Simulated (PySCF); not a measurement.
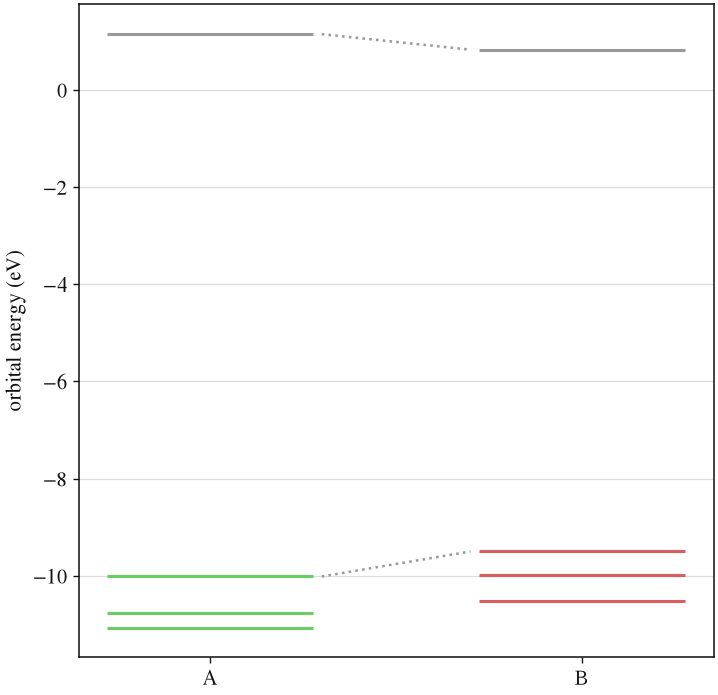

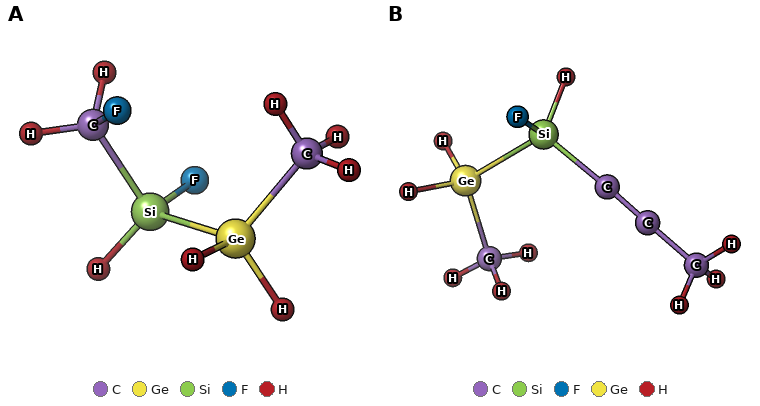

Related molecules: A is C₂H₈F₂GeSi, SMILES [CH3][GeH2][Si@H](F)CF, singlet; B is C₄H₉FGeSi, SMILES CC#C[Si@H](F)[GeH2][CH3], singlet. Frontier orbital energies, ωB97X-D/def2-SVPD in PySCF, at a GFN2-xTB geometry (no frequency check); drawn are at most three filled levels and, in grey, the LUMO with any level within 0.03 eV of it; dotted lines join the HOMOs and the LUMOs.

Q: What does the change do to the frontier levels?

A: From A to B the HOMO rises by 0.51 eV and the LUMO falls by 0.32 eV, so the separation goes from 11.16 to 10.33 eV.

Caveats, for all or some of the runs: empty levels above zero depend strongly on the basis; one conformer of a flexible molecule; the tight-binding geometry is rougher than a DFT one and adds to the error.

Run times: of two timed runs behind this (TDDFT wB97X-D/def2-SVPD; inputs of 14 to 16 atoms), the shorter needed 63 s of wall time and the longer 79 s, on one thread of Arm Neoverse V1. The hosts were shared, so the times are rough.
